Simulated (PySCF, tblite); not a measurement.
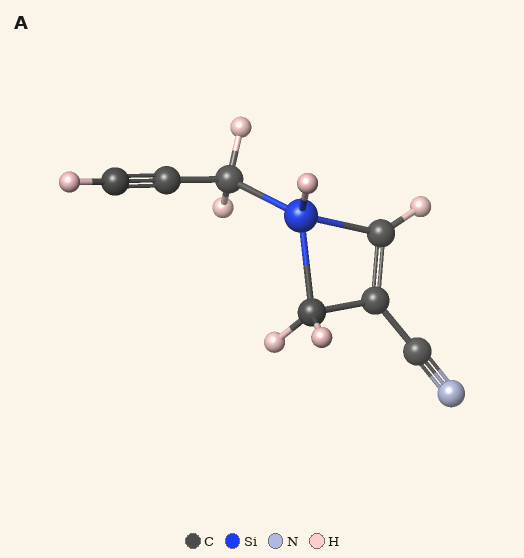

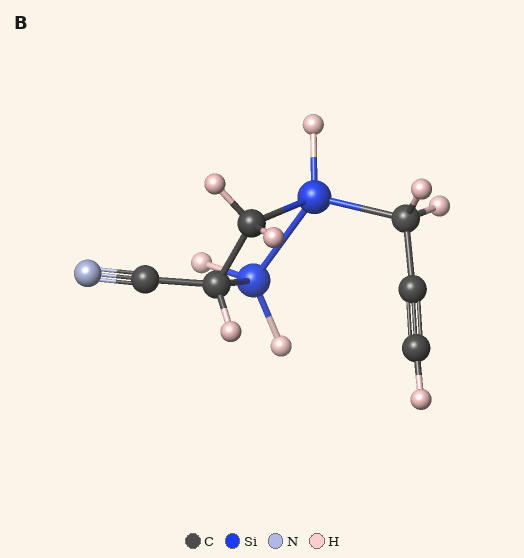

Two related species, optimised with GFN2-xTB; properties computed with PySCF 2.14.0. Both: charge 0, singlet.

Identify both.

Answer. A is C7H7NSi (C#CC[Si@@H]1C=C(C#N)C1), B is C6H9NSi2 (C#CC[Si@@H]1C[C@@H](C#N)[SiH2]1).

Compare them. With PBE0/pcSseg-1: dipole moment (D), HOMO–LUMO gap (eV), HOMO energy (Kohn–Sham orbital) (eV), shielding of N (ppm), Hirshfeld charge of N (e), IAO charge of N (e). With GFN2-xTB: mean N–C length (Å).

```csv
quantity,A,B
dipole moment (D),4.02,4.76
HOMO–LUMO gap (eV),5.97,7.03
HOMO energy (Kohn–Sham orbital) (eV),−7.78,−7.79
shielding of N (ppm),−57.4,−30.1
Hirshfeld charge of N (e),−0.21,−0.25
IAO charge of N (e),−0.23,−0.28
mean N–C length (Å),1.149,1.147
```

Each is one conformer, and GFN2-xTB frequency runs at these geometries show minima.

The geometry is semi-empirical. Around Si such bond lengths and angles can be off by a tenth of an ångström or more and by several degrees, and values that hang on the shape move with them.

Wall time of the runs with 16 to 18 atoms in the input: PBE0/pcSseg-1 NMR shielding in PySCF (2 runs), 2.3 min each. They ran on one thread of Intel Xeon at 2.5 GHz. The hosts were shared with other jobs, which can slow a run.
